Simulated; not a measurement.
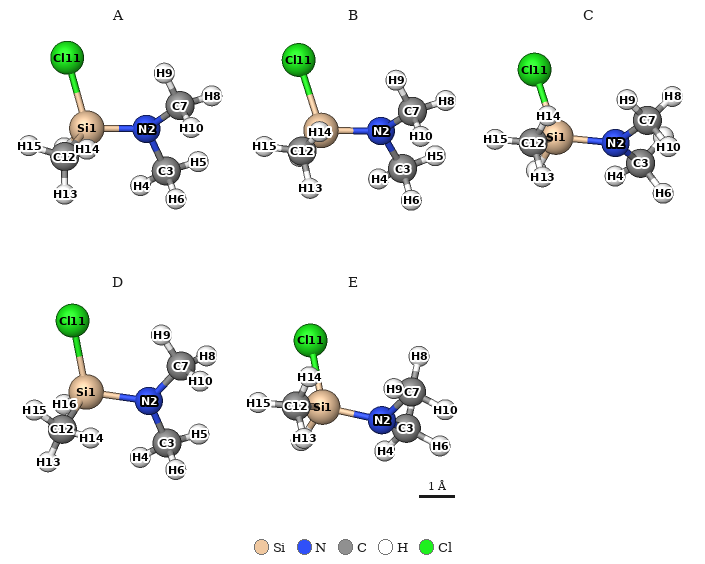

5 geometries from one relaxation of C3H10ClNSi, in shuffled order. A ball-and-stick model, seen at a tilt.

The run prepares the start of a later molecular dynamics calculation, from a guessed geometry.

All numbers below come from an electronic-structure code, RKS B3LYP-D4/STO-3G. Settings: no spin polarisation; force threshold 0.02 eV/Å; at most 40 steps.

Q: Put them in the order of the run, from the start to the converged end.

A: D, A, B, C, E. They are steps 0, 5, 11, 19, 27, at +53.8 kJ/mol, +20.2 kJ/mol, +14.9 kJ/mol, +8.76 kJ/mol relative to the last. The largest move after the best rigid fit is that of H9, 1.93 Å. By element the largest moves are H 1.93 Å, Cl 1.52 Å, C 0.91 Å, N 0.57 Å, Si 0.44 Å. Some distances before and after: Si1–N2 1.820 → 1.745 Å, N2–C3 1.470 → 1.499 Å, Si1–H16 1.459 → 1.446 Å, C12–H13 1.110 → 1.098 Å. Among the angles between lasting bonds that change: C3–N2–C7 120.0° → 111.0°, C12–Si1–H16 109.5° → 113.5°, N2–C3–H5 109.5° → 113.2°. Among other motions, groups turn about Si1–C12 by about 45°. After 25 accepted moves (27 points after the start) the energy has fallen by 53.8 kJ/mol. The largest force component goes from 3.5 to 0.019 eV/Å. The line search rejected the trial steps at points 13, 25 of the run, counted from 0. The run took 2.1 min on 1 thread of Arm Neoverse V2, on a shared host, peak memory 0.16 GiB.

Limits of the set-up: STO-3G is a minimal basis, so the numbers are rough.
